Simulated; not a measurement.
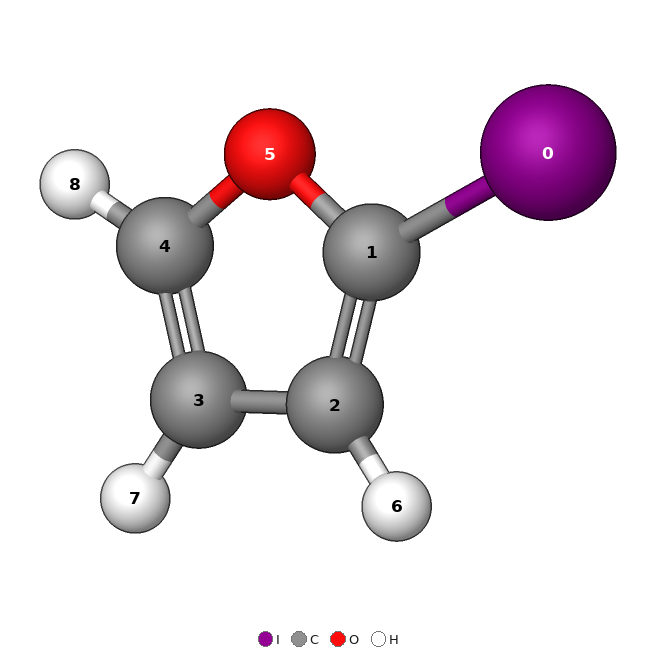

Starting geometry of the run. Atoms are numbered from 0, in the order of the input.

The calculation was set up as follows.

```yaml
crystal:
  periodic: [false, false, false]
  atoms:
    - {symbol: I, position_ang: [0.369898, 1.016560, -2.971061]}
    - {symbol: C, position_ang: [0.120349, 0.374964, -1.042481]}
    - {symbol: C, position_ang: [0.631198, -0.686999, -0.373234]}
    - {symbol: C, position_ang: [0.089903, -0.604066, 0.943685]}
    - {symbol: C, position_ang: [-0.698606, 0.494434, 0.961542]}
    - {symbol: O, position_ang: [-0.689560, 1.104330, -0.248937]}
    - {symbol: H, position_ang: [1.304345, -1.428881, -0.769211]}
    - {symbol: H, position_ang: [0.268771, -1.278272, 1.765855]}
    - {symbol: H, position_ang: [-1.307800, 0.961627, 1.716840]}
basis:
  gaussian: {orbitals: def2-SVP}
hamiltonian: {xc: {name: PBE}}
md: {timestep: 1 fs, n_steps: 50, ensemble: nvt_nose_hoover, temperature: 1000, initial_velocities: maxwell_boltzmann, seed: 840}
```

It was started with:

```sh
dft run in.yaml --threads 2 --pin off --events-out ev --progress --plain --max-ram 32768MiB --backend cpu
```

What the program printed (its end):

```
mean field -14330.65587914 eV, -526.6418898908 hartree, gradient 1.7e-5 eV, S^2 0.000000; 1 other end points of the search recorded, 0 dependent functions left out
the calculation of the forces begins
reference -14330.65591039 eV, -526.6418910393 hartree; 30, 30 occupied and 81, 81 virtual orbitals, 1265 factors
md step    50: t =    50.00 fs  T =   344.3 K  F+E_penalty+E_count = -14330.65587914 eV  E_kin = 0.311511 eV  conserved = -14330.40016600 eV  (33 SCF iters)
Total energy: -14330.65591039 eV, -526.6418910393 hartree
Atom 0 at     0.372065     1.003268    -3.009458 Å, force    -0.029372     0.174763     0.763066 eV/Å
Atom 1 at     0.222252     0.531111    -0.936738 Å, force    -1.120822     0.256765     0.597406 eV/Å
Atom 2 at     0.688238    -0.631809    -0.335152 Å, force    -1.909943     2.454546     0.235080 eV/Å
Atom 3 at    -0.006719    -0.724472     0.958816 Å, force     2.086309     0.745002    -3.266948 eV/Å
Atom 4 at    -0.754953     0.385720     1.036507 Å, force    -1.925978     1.837596     0.299128 eV/Å
Atom 5 at    -0.712441     1.235083    -0.114057 Å, force     1.284426    -2.872001     0.554643 eV/Å
Atom 6 at     1.406065    -1.144949    -0.910276 Å, force     1.158922    -1.610116    -0.242047 eV/Å
Atom 7 at     0.348346    -1.407864     1.660473 Å, force    -0.038188    -1.487823     1.848347 eV/Å
Atom 8 at    -1.469949     0.617294     1.869233 Å, force     0.494647     0.501270    -0.788675 eV/Å
Dipole moment:     0.046884    -0.224249     0.170746 e Å
```

The calculation finished and met its thresholds.

The calculation behind this (9 atoms in its input) took 87 s of wall time on 2 threads of AMD EPYC 7R13. The host was shared, and the program was a development build.
